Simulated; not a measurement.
# States across Fe/AlN/Fe

The density of states of Fe/AlN/Fe, layer by layer along the current (PBE). Dotted lines bound the barrier, the dashed one is the Fermi level; the scale's end colour stands for higher values too. The parts are Fe bcc (001) sqrt2 x sqrt2, AlN rock salt (001) sqrt2 x sqrt2 and Fe bcc (001) sqrt2 x sqrt2. To fit on one net, parts of the stack are strained in the plane by up to 1.7 %. The stack stands between vacuum, so its outermost layers are free surfaces.

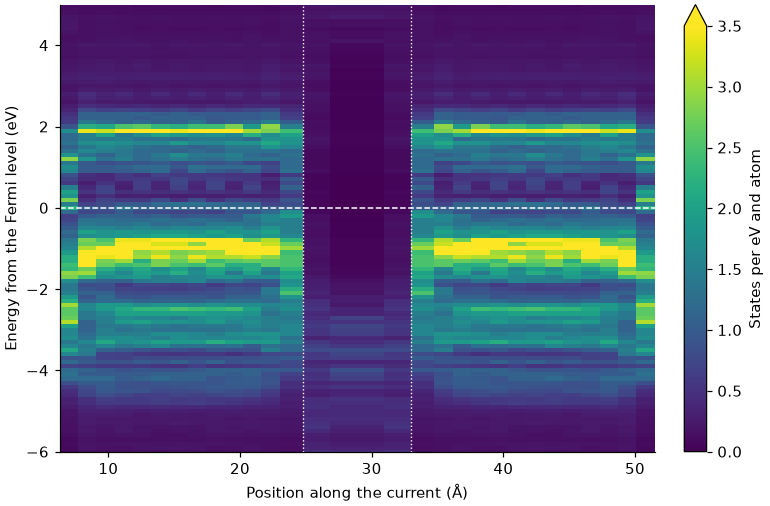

Within 0.15 eV of the Fermi level the layers inside both electrodes have about 1.0 states per eV and atom; the barrier's first layer has 0.069 (Al/N), its last one 0.069 (Al/N), and those between them about 0.0099. States of a metal reach a little way into an insulator beside it; here few of them are left in the middle.

Values given without a source come from calculations.

The run (SCF, transmission and DOS, PBE, spin-polarised, Al2Fe13N2, 68 atoms, k-mesh 8×8×1, cutoff 420 eV) took 1.8 min on 1 × NVIDIA GB200 (shared by up to 2 runs) with 8 threads of Arm Neoverse V2, shared host.
